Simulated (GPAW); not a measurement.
# Near-edge structure at the K K edge of KCrF3 (P4/mmm), part 2 of 3

Aim: the near-edge shape at the K K edge of KCrF3 (P4/mmm), and what the core hole does to it.

GPAW 26.7.0; X-ray absorption from dipole matrix elements to empty bands, plane-wave PAW LDA+U.

So far. Step 2 (Ground state of the crystal): The mesh shows a gap of 1.35 eV, so the hole is first treated in a charged cell, without the excited electron. Step 3 (Spectrum without a core hole, K atom 2): Main maxima below 30 eV (height): 4.9 eV (1.05), 10.0 eV (2.52) and 17.8 eV (1.05). A K edge sees empty p states on the absorber.

## 5. Spectrum with FCH, K atom 2

The holes are 7.4 Å apart. In GPAW the data set carries the hole's charge, so charge=0 means a charged cell and charge=-1 a neutral one. The excited electron is left out and a uniform background balances the charge. After the field has converged, empty bands are computed with the density fixed and the dipole matrix elements are summed.

File xas.py:

```python
import numpy as np
from ase import Atoms
from ase.parallel import parprint, paropen
from gpaw import GPAW, PW, FermiDirac, Mixer, MixerDif, setup_paths
from gpaw.test import gen
setup_paths.insert(0, '.')
gen('K', name='fch1s', xcname='LDA', corehole=(1, 0, 1), write_xml=True)
from gpaw.mpi import world
world.barrier()

atoms = Atoms('Cr4K4F12',
    cell=[[4.09361, 4.09361, 4.600637],
     [-4.09361, 4.09361, -4.600637],
     [-4.09361, 4.09361, 4.600637]],
    scaled_positions=[[0, 0, 0],
     [0.5, 0.5, 0],
     [0, 0.5, 0.5],
     [0.5, 0, 0.5],
     [0.5, 0, 0],
     [0, 0.5, 0],
     [0.5, 0.5, 0.5],
     [0, 0, 0.5],
     [0.25, 0, 0.75],
     [0.75, 0.5, 0.75],
     [0.25, 0.5, 0.25],
     [0.75, 0, 0.25],
     [0.25, 0.25, 0],
     [0.75, 0.75, 0],
     [0.25, 0.75, 0.5],
     [0.75, 0.25, 0.5],
     [0, 0.75, 0.25],
     [0.5, 0.25, 0.25],
     [0, 0.25, 0.75],
     [0.5, 0.75, 0.75]],
    magmoms=[3.0, 3.0, 3.0, 3.0, 0.0, 0.0, 0.0, 0.0, 0.0, 0.0, 0.0, 0.0, 0.0, 0.0, 0.0, 0.0, 0.0, 0.0, 0.0, 0.0],
    pbc=True)
atoms.calc = calc = GPAW(legacy_gpaw=True, mode=PW(500), xc='LDA', setups={'Cr': ':d,3', 4: 'fch1s'},
    kpts={'size': (3, 3, 3), 'gamma': True}, occupations=FermiDirac(0.02),
    charge=0, mixer=MixerDif(0.05, 8, 50), maxiter=150,
    convergence={'density': 0.0001}, txt='scf.txt')
energy = atoms.get_potential_energy() + calc.get_reference_energy()
ef = calc.get_fermi_level()
out = dict(energy=energy, fermi=ef, forces=atoms.get_forces().tolist(), magmoms=atoms.get_magnetic_moments().tolist())
parprint(f'all-electron energy {energy:.4f} eV, Fermi level {ef:.4f} eV')
ev = np.array([[calc.get_eigenvalues(k, s) for k in range(len(calc.get_ibz_k_points()))] for s in range(calc.get_number_of_spins())])
out['homo'], out['lumo'], out['counts'] = ev[ev < ef].max(), ev[ev > ef].min(), sorted(set((ev < ef).sum((0, 2)).tolist()))
out['filled'] = (ev[:, 0] < ef).sum(1).tolist()

from ase.units import Ha
from gpaw.xas import dipole_matrix_elements
nb = int(calc.get_number_of_electrons() / 2) + 206
top, nb = nb, nb + 8 + nb // 12
nscf = calc.fixed_density(kpts={'size': (4, 4, 4), 'gamma': True}, nbands=nb,
    convergence={'bands': top, 'eigenstates': 1e-5}, maxiter=60, txt='nscf.txt')
cell = atoms.cell.array
ops = [cell.T @ U.T @ np.linalg.inv(cell.T) for U in nscf.wfs.kd.symmetry.op_scc]
filled = [80, 64]  # bands filled in the ground state, by spin
E = np.arange(-6, 34, 0.1)
fwhm = np.interp(E, [4, 25], [0.9, 3.5])
Y, X, zero, highest = 0, 0, 1e9, 1e9
for spin in range(nscf.get_number_of_spins()):
    wfs = nscf.wfs
    A = dipole_matrix_elements(wfs.setups[4])
    eps = np.zeros((wfs.kd.nibzkpts, nb))
    d = np.zeros((3, A.shape[1], wfs.kd.nibzkpts, nb), complex)
    for kpt in wfs.kpt_u:
        if kpt.s == spin and 4 in kpt.P_ani:
            eps[kpt.k] = kpt.eps_n * Ha
            d[:, :, kpt.k] = (kpt.weight * wfs.nspins / 2) ** 0.5 * np.inner(A, kpt.P_ani[4])
    world.sum(eps)
    world.sum(d)
    T = np.einsum('amkn,bmkn->abkn', d, d.conj()).real
    T = sum(np.einsum('ai,ijkn,bj->abkn', R, T, R) for R in ops) / len(ops)
    empty = np.ones_like(eps, bool) & (np.arange(nb) >= filled[spin])
    zero, highest = min(zero, eps[empty].min()), min(highest, eps[:, top - 1].min())
    lines = [(eps, T, empty)] if spin == 0 else lines + [(eps, T, empty)]
for eps, T, empty in lines:
    f = np.einsum('aakn->akn', T).reshape(3, -1)
    x = eps.ravel() - zero
    w = np.interp(x, E, fwhm) / 2.35482
    g = np.exp(-0.5 * ((E[:, None] - x) / w) ** 2) / (w * (2 * np.pi) ** 0.5)
    Y = Y + (f * empty.ravel()) @ g.T
    X = X + (f * ~empty.ravel()) @ g.T
out.update(E=E.round(2).tolist(), xas=Y.tolist(), xes=X.tolist(), zero=zero, valid=highest - zero, nk=len(eps), nb=nb)
for i in range(0, len(E), 10):
    parprint(f'{E[i]:7.2f}', *(f'{v:10.3e}' for v in Y[:, i]))
import json
with paropen('out.json', 'w') as f:
    json.dump(out, f)
```

On the command line:

```bash
$ OMP_NUM_THREADS=1 mpirun -n 4 gpaw python xas.py
```

Numbers of over 12 decimals in the logs are rounded to 6 here.

The program printed:

```text
Input parameters:
  convergence: {density: 0.0001}
  kpts: {gamma: True,
         size: (3, 3, 3)}
  maxiter: 150
  mixer: {backend: pulay,
          beta: 0.05,
          method: difference,
          nmaxold: 8,
          weight: 50}
  mode: {ecut: 500.0,
         name: pw}
  occupations: {fixmagmom: False,
                name: fermi-dirac,
                width: 0.02}
  setups: {4: fch1s,
           Cr: :d,3}

Initialize ...

[... PAW data sets ...]

Reference energy: -208237.729800  # eV

Spin-polarized calculation.
Initial magnetic moment: 12.000000

[... convergence settings ...]
Symmetries present (total): 4
  [... symmetry matrices ...]

27 k-points: 3 x 3 x 3 Monkhorst-Pack grid
10 k-points in the irreducible part of the Brillouin zone
       k-points in crystal coordinates                weights
   0:     0.00000000    0.00000000    0.00000000          1/27
   1:     0.00000000    0.33333333   -0.33333333          2/27
   2:     0.00000000    0.33333333    0.00000000          4/27
   3:     0.00000000    0.33333333    0.33333333          2/27
   4:     0.33333333   -0.33333333    0.33333333          2/27
   5:     0.33333333    0.00000000    0.00000000          2/27
   6:     0.33333333    0.00000000    0.33333333          4/27
   7:     0.33333333    0.33333333   -0.33333333          2/27
   8:     0.33333333    0.33333333    0.00000000          4/27
   9:     0.33333333    0.33333333    0.33333333          4/27

Wave functions: Plane wave expansion
  Cutoff energy: 500.000 eV
  Number of coefficients (min, max): 7817, 7861
  Pulay-stress correction: 0.000000 eV/Ang^3 (de/decut=0.000000)
  Using FFTW library
  Wavefunction extrapolation:
    Improved wavefunction reuse through dual PAW basis

Occupation numbers: Fermi-Dirac:
  width: 0.0200  # eV

Eigensolver
   Davidson(niter=2)

Densities:
  Coarse grid: 40*40*40 grid
  Fine grid: 80*80*80 grid
  Total Charge: 1.000000

Density mixing:
  Method: difference
  Backend: pulay
  Linear mixing parameter: 0.05
  old densities: 8
  Width of damping distribution: 1.1
  Damping of long wavelength oscillations: 50

[... Hamiltonian set-up ...]
Number of atoms: 20
Number of atomic orbitals: 104
Number of bands in calculation: 98
Number of valence electrons: 144
Bands to converge: occupied

... initialized

Initializing position-dependent things.

Density initialized from atomic densities
Creating initial wave functions:
  98 bands from LCAO basis set

                 F
                     F
            F F     Cr   F
                K

         F          F
           F K       F K
         Cr   F     Cr

                  F
         F       Cr
             K

Atomic positions and initial magnetic moments

Positions:
   0 Cr     0.000000    0.000000    0.000000    ( 0.0000,  0.0000,  3.0000)
   1 Cr     0.000000    4.093610    0.000000    ( 0.0000,  0.0000,  3.0000)
   2 Cr    -4.093610    4.093610    0.000000    ( 0.0000,  0.0000,  3.0000)
   3 Cr     0.000000    4.093610    4.600637    ( 0.0000,  0.0000,  3.0000)
   4 K      2.046805    2.046805    2.300318    ( 0.0000,  0.0000,  0.0000)
   5 K     -2.046805    2.046805   -2.300318    ( 0.0000,  0.0000,  0.0000)
   6 K     -2.046805    6.140415    2.300318    ( 0.0000,  0.0000,  0.0000)
[...]
17 F      0.000000    4.093610    2.300318    ( 0.0000,  0.0000,  0.0000)
  18 F     -4.093610    4.093610    2.300318    ( 0.0000,  0.0000,  0.0000)
  19 F     -4.093610    8.187220    2.300318    ( 0.0000,  0.0000,  0.0000)

Unit cell:
           periodic     x           y           z      points  spacing
  1. axis:    yes    4.093610    4.093610    4.600637    40     0.1447
  2. axis:    yes   -4.093610    4.093610   -4.600637    40     0.1529
  3. axis:    yes   -4.093610    4.093610    4.600637    40     0.1529

  Lengths:   7.394670   7.394670   7.394670
[...]
2 Cr ( 0.000000,  0.000000,  3.566025)
   3 Cr ( 0.000000,  0.000000,  3.566024)
   4 K  ( 0.000000,  0.000000, -0.002256)
   5 K  ( 0.000000,  0.000000,  0.000058)
   6 K  ( 0.000000,  0.000000,  0.000093)
   7 K  ( 0.000000,  0.000000,  0.000058)
   8 F  ( 0.000000,  0.000000,  0.010443)
   9 F  ( 0.000000,  0.000000,  0.010443)
  10 F  ( 0.000000,  0.000000,  0.010443)
  11 F  ( 0.000000,  0.000000,  0.010443)
  12 F  ( 0.000000,  0.000000,  0.010443)
  13 F  ( 0.000000,  0.000000,  0.010443)
  14 F  ( 0.000000,  0.000000,  0.010443)
  15 F  ( 0.000000,  0.000000,  0.010443)
  16 F  ( 0.000000,  0.000000,  0.038663)
  17 F  ( 0.000000,  0.000000,  0.038663)
  18 F  ( 0.000000,  0.000000,  0.038663)
  19 F  ( 0.000000,  0.000000,  0.038663)

Energy contributions relative to reference atoms: (reference = -208237.729800)

Kinetic:        +46.657397
Potential:      -71.421720
External:        +0.000000
XC:            -127.899590
Entropy (-ST):   -0.000000
Local:           +0.196049
SIC:             +0.000000
--------------------------
Free energy:   -152.467863
Extrapolated:  -152.467863

Spin contamination: 3.833828 electrons
Showing only first 2 kpts
                      Up                     Down
 Kpt  Band  Eigenvalues  Occupancy  Eigenvalues  Occupancy
  0    70      1.81651    1.00000      7.52002    0.00000
  0    71      1.98324    1.00000      7.88605    0.00000
  0    72      2.00517    1.00000      7.88606    0.00000
  0    73      2.18850    1.00000      7.93793    0.00000

  1    70      1.82665    1.00000      7.44797    0.00000
  1    71      1.85698    1.00000      7.52042    0.00000
  1    72      2.03948    1.00000      7.81599    0.00000
  1    73      2.04961    1.00000      8.07612    0.00000

Fermi level: 4.53237

Gap: 1.124 eV
Transition (v -> c):
  (s=0, k=9, n=79, [0.33, 0.33, 0.33]) -> (s=0, k=0, n=80, [0.00, 0.00, 0.00])
Direct/indirect transitions are different
Direct gap: 1.523 eV
Transition at: (s=0, k=0, n=79, [0.00, 0.00, 0.00])

Forces in eV/Ang:
  0 Cr   -0.00000   -0.00000    0.00000
  1 Cr    0.00000    0.00000   -0.00000
  2 Cr    0.00000    0.00000    0.00000
  3 Cr    0.00000    0.00000   -0.00000
  4 K     0.00000    0.00000    0.00000
  5 K     0.00000    0.00000    0.00000
  6 K    -0.00000    0.00000    0.00000
[...]
17 F     0.52467   -0.52467    0.00000
 18 F    -0.52466   -0.52466   -0.00000
 19 F    -0.52467    0.52467    0.00000
Scalar-relativistic atomic LDA calculation for K (Potassium, Z=19)
Core hole in 1s state (1s occupation: 1.0)
600 radial gridpoints.
|------------------------------------------------|
|------------------------------------------------|
[... the atom generator's iteration count ...]

Energy contributions:
-------------------------
Kinetic:     +469.366302
XC:           -26.651020
Potential:   -910.221085
-------------------------
Total:       -467.505804

state      eigenvalue         ekin         rmax
-----------------------------------------------
1s^1.0 :  -137.009401   178.002510        0.053
2s^2.0 :   -14.952275    30.996296        0.308
2p^6.0 :   -12.557947    30.837461        0.248
3s^2.0 :    -1.923222     6.111175        1.010
3p^6.0 :    -1.291340     5.210461        1.046
4s^1.0 :    -0.332521     0.861316        3.154
-----------------------------------------------
(units: Bohr and Hartree)

Generating PAW setup
Kinetic energy of the core from tauc = 426.649692
Cutoffs:
rc(s)=2.120
rc(p)=2.090
rc(d)=1.770
rc(vbar)=2.070
rc(comp)=2.090
rc(nct)=2.120

Kinetic energy of the core states: 425.019867
Charge: 1.0
Core electrons: 9.0
Valence electrons: 9.0
Pseudo-core charge: 0.000157
Shape function alpha=2.289
Pseudo-electron charge 6.225162
state    eigenvalue         norm
--------------------------------
3s(2) :    -1.923222     0.851849
4s(1) :    -0.332521     0.979351
3p(6) :    -1.291340     0.590326
*p    :    -0.291340
*d    :     0.000000
--------------------------------

Diagonalizing with gridspacing h=0.050

state   all-electron     PAW
-------------------------------
3s:      -1.923222    -1.923900
3p:      -1.291340    -1.292876
*d:                   -0.316348
*f:                   -0.033378
-------------------------------
all-electron energy -208390.1977 eV, Fermi level 4.5324 eV
  -6.00  3.563e-69  3.563e-69  5.075e-69
  -5.00  9.232e-52  9.232e-52  1.303e-51
  -4.00  2.581e-37  2.581e-37  3.569e-37
  -3.00  7.965e-26  7.965e-26  1.048e-25
  -2.00  2.886e-17  2.886e-17  3.391e-17
  -1.00  1.426e-11  1.426e-11  1.345e-11
  -0.00  1.508e-08  1.508e-08  1.030e-08
[...]
31.00  3.086e-06  3.086e-06  2.619e-06
  32.00  2.460e-06  2.460e-06  1.918e-06
  33.00  1.971e-06  1.971e-06  1.356e-06
[key lines of the parts left out:]
Converged after 34 iterations.
Dipole moment: (-0.000000, 0.000000, 0.000000) |e|*Ang
```

Elapsed: 21 min, on 4 MPI ranks of Arm Neoverse V2, shared host; peak memory 1.2 GiB; 83 min of CPU time.

The K K spectrum, K atom 2, full core hole (charged cell) (energy from the lowest empty level; intensity scaled to a mean of 1 over the first 20 eV; polarised curves are means over the symmetry-equivalent atoms):

```
E (eV)  isotropic  ε ⊥ c  ε ∥ c
  -2.0       0.00   0.00   0.00
  -0.5       0.00   0.00   0.00
   1.0       0.07   0.08   0.04
   2.5       0.94   0.90   1.02
   4.0       1.80   1.77   1.86
   5.5       1.23   1.27   1.16
   7.0       2.05   1.45   3.25
   8.5       1.83   2.08   1.34
  10.0       1.42   1.88   0.51
  11.5       0.60   0.76   0.29
  13.0       0.33   0.29   0.39
  14.5       0.44   0.29   0.72
  16.0       0.83   0.73   1.02
  17.5       0.98   1.03   0.86
  19.0       0.86   0.92   0.74
  20.5       0.86   0.87   0.82
  22.0       0.88   0.85   0.92
  23.5       0.83   0.77   0.97
  25.0       0.86   0.70   1.16
  26.5       1.09   0.90   1.49
  28.0       1.55   1.39   1.86
  29.5       1.77   1.75   1.81
  31.0       1.48   1.56   1.32
```

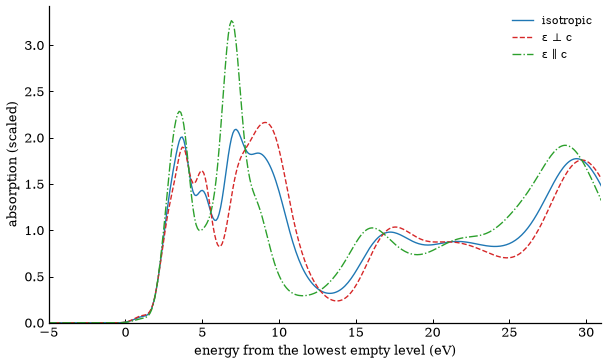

The K K edge, K atom 2, full core hole (charged cell): main maxima at 3.7, 7.2 and 29.4 eV.

Main maxima below 30 eV (height): 3.7 eV (2.01), 5.0 eV (1.43), 7.2 eV (2.09), 17.2 eV (0.98) and 29.4 eV (1.77). 

The hole costs E(hole) − E(ground) = 3587.85 eV, and the lowest empty level of the hole cell on the spectrum's mesh lies at 4.95 eV, which puts the zero at 3592.80 eV.

## 6. Cell without a hole, the energy reference

The cell and mesh change for the next run, so it gets a reference energy of its own.

File scf.py:

```python
import numpy as np
from ase import Atoms
from ase.parallel import parprint, paropen
from gpaw import GPAW, PW, FermiDirac, Mixer, MixerDif, setup_paths
from gpaw.test import gen
setup_paths.insert(0, '.')
gen('K', name='nch1s', xcname='LDA', corehole=(1, 0, 0), write_xml=True)
from gpaw.mpi import world
world.barrier()

atoms = Atoms('CrKF3',
    cell=[[4.09361, 0, 0],
     [0, 4.09361, 0],
     [0, 0, 4.600637]],
    scaled_positions=[[0, 0, 0],
     [0.5, 0.5, 0.5],
     [0.5, 0, 0],
     [0, 0.5, 0],
     [0, 0, 0.5]],
    magmoms=[3.0, 0.0, 0.0, 0.0, 0.0],
    pbc=True)
atoms.calc = calc = GPAW(legacy_gpaw=True, mode=PW(500), xc='LDA', setups={'Cr': ':d,3', 1: 'nch1s'},
    kpts={'size': (5, 5, 4), 'gamma': True}, occupations=FermiDirac(0.02),
    charge=0, mixer=MixerDif(0.05, 8, 50), maxiter=150,
    convergence={'density': 0.0001}, txt='scf.txt')
energy = atoms.get_potential_energy() + calc.get_reference_energy()
ef = calc.get_fermi_level()
out = dict(energy=energy, fermi=ef, forces=atoms.get_forces().tolist(), magmoms=atoms.get_magnetic_moments().tolist())
parprint(f'all-electron energy {energy:.4f} eV, Fermi level {ef:.4f} eV')
ev = np.array([[calc.get_eigenvalues(k, s) for k in range(len(calc.get_ibz_k_points()))] for s in range(calc.get_number_of_spins())])
out['homo'], out['lumo'], out['counts'] = ev[ev < ef].max(), ev[ev > ef].min(), sorted(set((ev < ef).sum((0, 2)).tolist()))
out['filled'] = (ev[:, 0] < ef).sum(1).tolist()
import json
with paropen('out.json', 'w') as f:
    json.dump(out, f)
```

On the command line:

```bash
$ OMP_NUM_THREADS=1 mpirun -n 4 gpaw python scf.py
```

The program printed:

```text
Input parameters:
  convergence: {density: 0.0001}
  kpts: {gamma: True,
         size: (5, 5, 4)}
  maxiter: 150
  mixer: {backend: pulay,
          beta: 0.05,
          method: difference,
          nmaxold: 8,
          weight: 50}
  mode: {ecut: 500.0,
         name: pw}
  occupations: {fixmagmom: False,
                name: fermi-dirac,
                width: 0.02}
  setups: {1: nch1s,
           Cr: :d,3}

[...]
3s(2) :    -1.292727     0.968078
4s(1) :    -0.089213     0.996153
3p(6) :    -0.692304     0.721542
*p    :     0.307696
*d    :     0.000000
--------------------------------

Diagonalizing with gridspacing h=0.050

state   all-electron     PAW
-------------------------------
3s:      -1.292727    -1.293301
3p:      -0.692304    -0.693571
*d:                    0.006385
*f:                    0.053587
-------------------------------
all-electron energy -52994.5104 eV, Fermi level 4.3991 eV
[key lines of the parts left out:]
Converged after 34 iterations.
Dipole moment: (0.000000, -0.000000, 0.000000) |e|*Ang
Free energy:    -30.280635
Fermi level: 4.39910
```

Wall time 23 s (4 MPI ranks); peak memory 0.22 GiB; 93 s of CPU time.

(Continued in part 3 of 3.)

[Banner, clock and machine lines of the logs are left out without a mark of their own.]

[Logs are printed without paths, hosts, clocks, repeated set-up lines and the standing remarks that a program may print on its own settings, such as how far it seeks lower states.]

[Hosts, paths, dates, database ids (printed as entryN), source tags and the programs' standing remarks are cut or masked in the printed files.]

[Lists of maxima count a maximum above −3 eV only where it reaches 4 % of the highest in the window and stands out from its surroundings by 2 % of it (1.5 % where it reaches 55 %); shoulders and weaker maxima are passed over, and of the rest the first, up to two pre-edge ones and the few strongest are named.]
